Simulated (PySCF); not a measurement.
# NMR shielding calculation of C₄H₅BrO

C₄H₅BrO, computed with GIAO HF/def2-TZVP NMR shielding, non-relativistic, IEF-PCM chloroform (PySCF 2.14.0).

The geometry comes from this level: GFN2-xTB. It belongs to a series of runs on one base structure; here: solvent chloroform; HF/def2-TZVP; conv 1e-11. Figures and captions count atoms from 1; the log counts them from 0 in places.

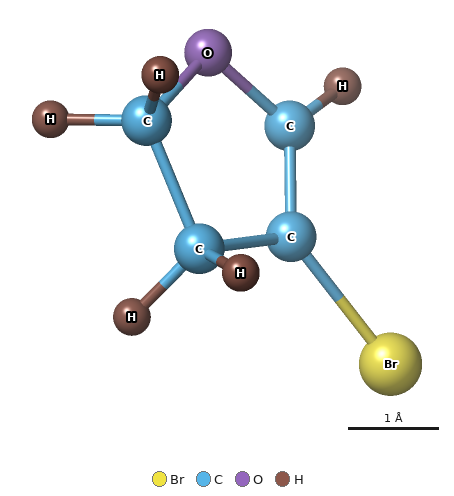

*The structure as given in the input (ball-and-stick view, seen at a tilt).*

### The input
```
{"job": {"kind": "nmr", "xc": "HF", "basis": "def2-TZVP", "solvent": "chloroform", "pop": false, "scf": {"conv": 1e-11}}, "charge": 0, "multiplicity": 1}
Br     2.698573     0.220744    -1.154990
C      0.973073     0.293480    -0.418762
C      0.275749     1.386179    -0.127337
O     -0.946062     1.129776     0.397567
C     -1.108491    -0.293877     0.473399
C      0.179456    -0.937065    -0.073885
H      0.531331     2.422781    -0.243666
H     -1.990888    -0.559168    -0.115370
H     -1.293077    -0.551846     1.519849
H     -0.004220    -1.557257    -0.953613
H      0.689980    -1.551076     0.670843
```

The first line tells a small driver script what to run in PySCF; the rest is the geometry in Å.

Launch command:
```bash
OMP_NUM_THREADS=1 python <driver script> task.json out
```

### What the program printed
```
final grid: 95976 points
cycle   1  E = -2801.6097419916  dE =  4.903e-01  |g| = 6.125e-01  |ddm| = 2.616e+00
cycle   2  E = -2801.6876206773  dE = -7.788e-02  |g| = 3.497e-01  |ddm| = 6.270e-01
cycle   3  E = -2801.7117286883  dE = -2.411e-02  |g| = 8.083e-02  |ddm| = 2.304e-01
cycle   4  E = -2801.7137500155  dE = -2.021e-03  |g| = 2.415e-02  |ddm| = 1.082e-01
cycle   5  E = -2801.7139189164  dE = -1.689e-04  |g| = 5.145e-03  |ddm| = 3.112e-02
cycle   6  E = -2801.7139378801  dE = -1.896e-05  |g| = 2.111e-03  |ddm| = 1.409e-02
cycle   7  E = -2801.7139406334  dE = -2.753e-06  |g| = 7.018e-04  |ddm| = 4.992e-03
cycle   8  E = -2801.7139409959  dE = -3.626e-07  |g| = 2.817e-04  |ddm| = 1.638e-03
cycle   9  E = -2801.7139410457  dE = -4.981e-08  |g| = 7.966e-05  |ddm| = 6.006e-04
cycle  10  E = -2801.7139410518  dE = -6.057e-09  |g| = 3.837e-05  |ddm| = 1.957e-04
cycle  11  E = -2801.7139410529  dE = -1.146e-09  |g| = 1.485e-05  |ddm| = 8.459e-05
cycle  12  E = -2801.7139410531  dE = -1.883e-10  |g| = 4.771e-06  |ddm| = 3.592e-05
cycle  13  E = -2801.7139410531  dE = -1.137e-11  |g| = 2.029e-06  |ddm| = 1.334e-05
cycle  14  E = -2801.7139410531  dE =  5.457e-12  |g| = 8.293e-07  |ddm| = 5.991e-06
converged SCF energy = -2801.7139410531

GIAO shielding tensors (ppm)
atom      isotropic    diamagn.    paramagn.     s11        s22        s33       span
  0 Br    2523.132    3123.782    -600.650   2186.071   2352.211   3031.113    845.042
  1 C       80.838     249.832    -168.994    -19.073    124.368    137.217    156.289
  2 C       36.885     253.600    -216.715    -79.645     85.577    104.724    184.368
  3 O      255.141     385.377    -130.236    190.347    239.352    335.724    145.377
  4 C      129.026     238.596    -109.570     91.404    118.187    177.487     86.084
  5 C      158.828     240.653     -81.826    133.187    160.330    182.966     49.779
  6 H       25.581      28.933      -3.353     22.253     24.310     30.179      7.926
  7 H       27.891      29.247      -1.356     23.323     27.094     33.256      9.933
  8 H       27.890      29.243      -1.353     23.325     27.091     33.253      9.928
  9 H       29.442      29.437       0.004     24.807     28.545     34.973     10.166
 10 H       29.443      29.436       0.007     24.806     28.550     34.974     10.168
```

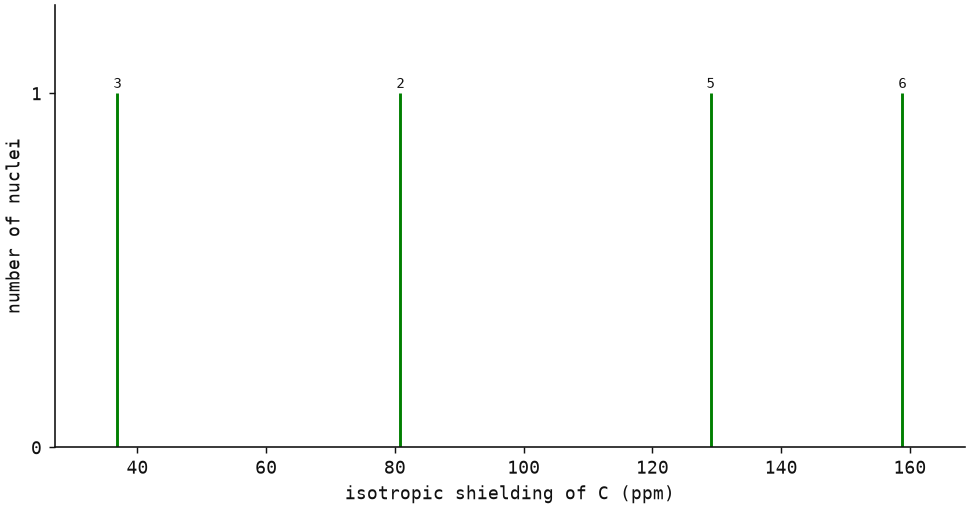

*Isotropic shieldings of the carbon nuclei in this fixed geometry, labelled by atom number; shielding grows to the right, so chemical shift grows to the left.*

The least shielded is C3 (36.9 ppm), the most shielded C6 (158.8 ppm).

### Summary

- outcome: converged
- total energy: −2801.713941 hartree
- HOMO: −8.80 eV
- LUMO: 3.95 eV
- dipole moment: 1.94 D
- isotropic shielding, Br: 2523.1 ppm
- isotropic shielding, C: 36.9 to 158.8 ppm
- isotropic shielding, O: 255.1 ppm
- isotropic shielding, H: 25.6 to 29.4 ppm
- hardware: 1 CPU thread, shared host
- wall time: 17 s
- peak memory: 1 GiB

### Remarks

Settings chosen away from the usual ones: solvent chloroform; HF/def2-TZVP; conv 1e-11. Spin–orbit coupling is left out, which matters for the heavy atoms.

Hardware used: one thread of Arm Neoverse V2. The machine was shared with other jobs.
